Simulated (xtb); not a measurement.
# Energy and gradient calculation, with input and output: CH3AlFN

- system: CH3AlFN, SMILES C#[N+][AlH2-][F]
- method: GFN2-xTB (xtb 6.7.1)

The geometry was optimised with GFN2-xTB.

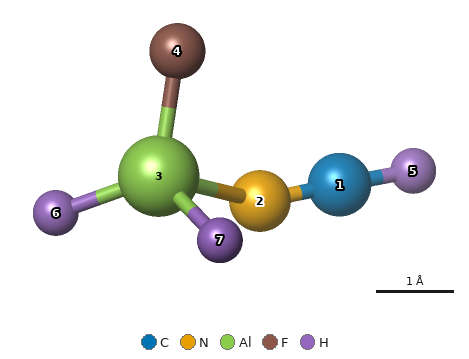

**Figure 1.** The structure as given in the input (ball-and-stick view, seen at a tilt; atoms are numbered from 1 in the order of the input). Sticks mark near contacts.

Input (geom.xyz):
```
7
CH3AlFN
C     -0.05118000    -1.82792600     0.18678400
N     -0.20712900    -0.74036900     0.48853200
Al     0.02158300     1.21503000    -0.04857900
F     -0.57338000     1.02179000    -1.58470100
H      0.08840600    -2.84689800    -0.07023500
H     -0.84017700     2.00633800     0.94244800
H      1.56187700     1.17203400     0.08576100
```

Machine: 1 thread of Intel Xeon @ 2.50GHz (Skylake/Cascade Lake), 189 GiB of memory available, shared host.

Command:
```bash
xtb geom.xyz --acc 3 --gfn2 --chrg 0 --grad > geom.out 2> xtb.err
```

Output:
```
* xtb version 6.7.1
   ID    Z sym.   atoms
    1    6 C      1
    2    7 N      2
    3   13 Al     3
    4    9 F      4
    5    1 H      5-7

           -------------------------------------------------
          |                Calculation Setup                |
           -------------------------------------------------

          program call               : xtb geom.xyz --acc 3 --gfn2 --chrg 0 --grad
          coordinate file            : geom.xyz
          omp threads                :                     1

           -------------------------------------------------
          |                 G F N 2 - x T B                 |
           -------------------------------------------------

      * Hamiltonian:
        H0-scaling (s, p, d)           1.850000    2.230000    2.230000
        zeta-weighting                 0.500000
      * Dispersion:
        s8                             2.700000
        a1                             0.520000
        a2                             5.000000
        s9                             5.000000
      * Repulsion:
        kExp                           1.500000    1.000000
        rExp                           1.000000
      * Coulomb:
        alpha                          2.000000
        third order                    shell-resolved
        anisotropic                    true
        a3                             3.000000
        a5                             4.000000
        cn-shift                       1.200000
        cn-exp                         4.000000
        max-rad                        5.000000

          ...................................................
          :                      SETUP                      :
          :.................................................:
          :  # basis functions                  25          :
          :  # atomic orbitals                  24          :
          :  # shells                           12          :
          :  # electrons                        22          :
          :  max. iterations                   250          :
          :  Hamiltonian                  GFN2-xTB          :
          :  restarted?                      false          :
          :  GBSA solvation                  false          :
          :  PC potential                    false          :
          :  electronic temp.          300.0000000     K    :
          :  accuracy                    3.0000000          :
          :  -> integral cutoff          0.2022879E+02      :
          :  -> integral neglect         0.3000000E-07      :
          :  -> SCF convergence          0.3000000E-05 Eh   :
          :  -> wf. convergence          0.3000000E-03 e    :
          :  Broyden damping             0.4000000          :
          :  net charge                          0          :
          :  unpaired electrons                  0          :
          ...................................................

 iter      E             dE          RMSdq      gap      omega  full diag
   1    -12.4978210 -0.124978E+02  0.108E+01    6.26       0.0  T
   2    -12.5851476 -0.873266E-01  0.117E+01    3.82       1.0  T
   3    -12.5924933 -0.734573E-02  0.101E+01    3.44       1.0  T
   4    -12.5983924 -0.589909E-02  0.197E+00    1.38       1.0  T
   5    -12.5963168  0.207563E-02  0.138E+00    2.04       1.0  T
   6    -12.6030010 -0.668426E-02  0.441E-01    1.95       1.0  T
   7    -12.6031447 -0.143709E-03  0.136E-01    1.90       1.0  T
   8    -12.6031509 -0.614079E-05  0.507E-02    1.90       1.0  T
   9    -12.6031518 -0.936398E-06  0.115E-02    1.90       3.3  T
  10    -12.6031519 -0.543016E-07  0.478E-03    1.90       7.9  T
  11    -12.6031519 -0.298046E-08  0.246E-03    1.90      15.4  T
  12    -12.6031519 -0.276132E-08  0.353E-04    1.90     107.1  T

   *** convergence criteria satisfied after 12 iterations ***

         #    Occupation            Energy/Eh            Energy/eV
      -------------------------------------------------------------
         1        2.0000           -0.7762581             -21.1231
       ...           ...                  ...                  ...
         5        2.0000           -0.5811307             -15.8134
         6        2.0000           -0.5443222             -14.8118
         7        2.0000           -0.4886679             -13.2973
         8        2.0000           -0.4788341             -13.0297
         9        2.0000           -0.4783486             -13.0165
        10        2.0000           -0.4385255             -11.9329
        11        2.0000           -0.3813490             -10.3770 (HOMO)
        12                         -0.3116794              -8.4812 (LUMO)
        13                         -0.3097086              -8.4276
        14                         -0.1465561              -3.9880
        15                         -0.1214452              -3.3047
        16                         -0.0865484              -2.3551
       ...                                ...                  ...
        24                          1.1316621              30.7941
      -------------------------------------------------------------
                  HL-Gap            0.0696696 Eh            1.8958 eV
             Fermi-level           -0.3465142 Eh           -9.4291 eV

 SCC (total)                   0 d,  0 h,  0 min,  0.008 sec
 SCC setup                      ...        0 min,  0.000 sec (  1.375%)
 Dispersion                     ...        0 min,  0.000 sec (  0.865%)
 classical contributions        ...        0 min,  0.000 sec (  0.227%)
 integral evaluation            ...        0 min,  0.001 sec ( 13.540%)
 iterations                     ...        0 min,  0.005 sec ( 55.833%)
 molecular gradient             ...        0 min,  0.002 sec ( 25.503%)
 printout                       ...        0 min,  0.000 sec (  2.366%)

         :::::::::::::::::::::::::::::::::::::::::::::::::::::
         ::                     SUMMARY                     ::
         :::::::::::::::::::::::::::::::::::::::::::::::::::::
         :: total energy             -12.447990214313 Eh    ::
         :: gradient norm              0.000073939585 Eh/a0 ::
         :: HOMO-LUMO gap              1.895806535060 eV    ::
         ::.................................................::
         :: SCC energy               -12.603150837151 Eh    ::
         :: -> isotropic ES            0.057037933190 Eh    ::
         :: -> anisotropic ES          0.002574403424 Eh    ::
         :: -> anisotropic XC          0.017561939982 Eh    ::
         :: -> dispersion             -0.003217352059 Eh    ::
         :: repulsion energy           0.155160622838 Eh    ::
         :: add. restraining           0.000000000000 Eh    ::
         :: total charge              -0.000000000000 e     ::
         :::::::::::::::::::::::::::::::::::::::::::::::::::::

           -------------------------------------------------
          |                Property Printout                |
           -------------------------------------------------

    * Orbital Energies and Occupations

         #    Occupation            Energy/Eh            Energy/eV
      -------------------------------------------------------------
         1        2.0000           -0.7762581             -21.1231
         2        2.0000           -0.7321355             -19.9224
         3        2.0000           -0.6386936             -17.3797
         4        2.0000           -0.5822662             -15.8443
         5        2.0000           -0.5811307             -15.8134
         6        2.0000           -0.5443222             -14.8118
         7        2.0000           -0.4886679             -13.2973
         8        2.0000           -0.4788341             -13.0297
         9        2.0000           -0.4783486             -13.0165
        10        2.0000           -0.4385255             -11.9329
        11        2.0000           -0.3813490             -10.3770 (HOMO)
        12                         -0.3116794              -8.4812 (LUMO)
        13                         -0.3097086              -8.4276
        14                         -0.1465561              -3.9880
        15                         -0.1214452              -3.3047
        16                         -0.0865484              -2.3551
        17                         -0.0581894              -1.5834
        18                         -0.0055418              -0.1508
        19                          0.0436946               1.1890
        20                          0.1350159               3.6740
        21                          0.6910556              18.8046
        22                          0.9593365              26.1049
       ...                                ...                  ...
        24                          1.1316621              30.7941
      -------------------------------------------------------------
                  HL-Gap            0.0696696 Eh            1.8958 eV
             Fermi-level           -0.3465142 Eh           -9.4291 eV

     #   Z          covCN         q      C6AA      α(0)
     1   6 C        1.847     0.103    28.593     8.638
     2   7 N        1.666    -0.009    21.969     6.920
     3  13 Al       3.202     0.371    93.313    19.684
     4   9 F        0.672    -0.282    12.142     4.113
     5   1 H        0.927     0.161     1.322     1.798
     6   1 H        0.884    -0.165     8.506     4.565
     7   1 H        0.881    -0.178     9.328     4.781

 Mol. C6AA /au·bohr⁶  :        887.720241
 Mol. C8AA /au·bohr⁸  :      32881.925960
 Mol. α(0) /au        :         50.500048

Wiberg/Mayer (AO) data.
largest (>0.10) Wiberg bond orders for each atom

 ---------------------------------------------------------------------------
     #   Z sym  total        # sym  WBO       # sym  WBO       # sym  WBO
 ---------------------------------------------------------------------------
     1   6 C    3.908 --     2 N    2.888     5 H    0.933
     2   7 N    3.399 --     1 C    2.888     3 Al   0.450
     3  13 Al   3.479 --     4 F    1.214     6 H    0.892     7 H    0.862
                             2 N    0.450
     4   9 F    1.269 --     3 Al   1.214
     5   1 H    0.974 --     1 C    0.933
     6   1 H    0.973 --     3 Al   0.892
     7   1 H    0.968 --     3 Al   0.862
 ---------------------------------------------------------------------------

Topologies differ in total number of bonds
Writing topology from bond orders to xtbtopo.mol

molecular dipole:
                 x           y           z       tot (Debye)
 q only:        0.077      -1.918       0.496
   full:        0.134      -2.282       0.391       5.895
molecular quadrupole (traceless):
                xx          xy          yy          xz          yz          zz
 q only:       -2.529       0.505       6.191      -0.812       0.571      -3.662
  q+dip:       -3.696      -0.249       9.342      -1.081       1.702      -5.646
   full:       -4.753       1.409      10.055      -0.693      -0.614      -5.301

           -------------------------------------------------
          | TOTAL ENERGY              -12.447990214313 Eh   |
          | GRADIENT NORM               0.000073939585 Eh/α |
          | HOMO-LUMO GAP               1.895806535060 eV   |
           -------------------------------------------------

------------------------------------------------------------------------
------------------------------------------------------------------------
 total:
 *  cpu-time:     0 d,  0 h,  0 min,  0.025 sec
 * ratio c/w:     0.965 speedup
 SCF:
 *  cpu-time:     0 d,  0 h,  0 min,  0.008 sec
 * ratio c/w:     0.965 speedup
```

Standard error:
```
normal termination of xtb
```

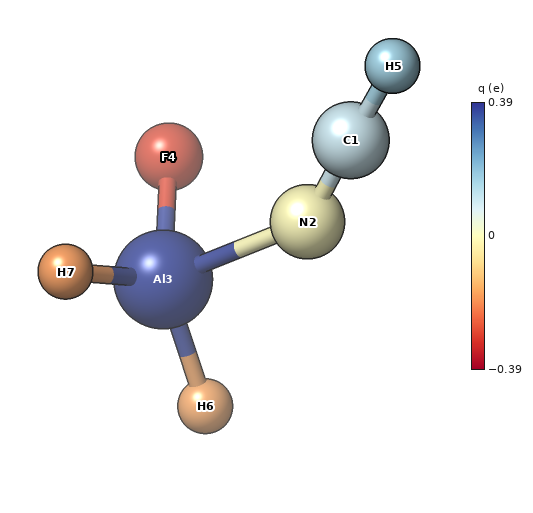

**Figure 2.** Mulliken charges, as the colour of each atom (ball-and-stick view, seen at a tilt; atoms are numbered from 1 in the order of the input). By element: C +0.10, N −0.01, Al +0.37, F −0.28 and H −0.18 to +0.16 e.

Summary:

| quantity | value |
| --- | --- |
| outcome | converged |
| electrons treated | 22 |
| total energy | −12.447990 hartree |
| dispersion energy | −0.003217 hartree |
| basis functions | 25 |
| largest force | 0.002 eV/Å |
| HOMO | −10.38 eV |
| LUMO | −8.48 eV |
| dipole moment | 5.89 D |
| peak memory | 0.07 GiB |

Notes:

Settings chosen away from the usual ones: method = gfn2-xtb; task = gradient; x = {"accuracy": 3}; geo = {"prev": "A"}.
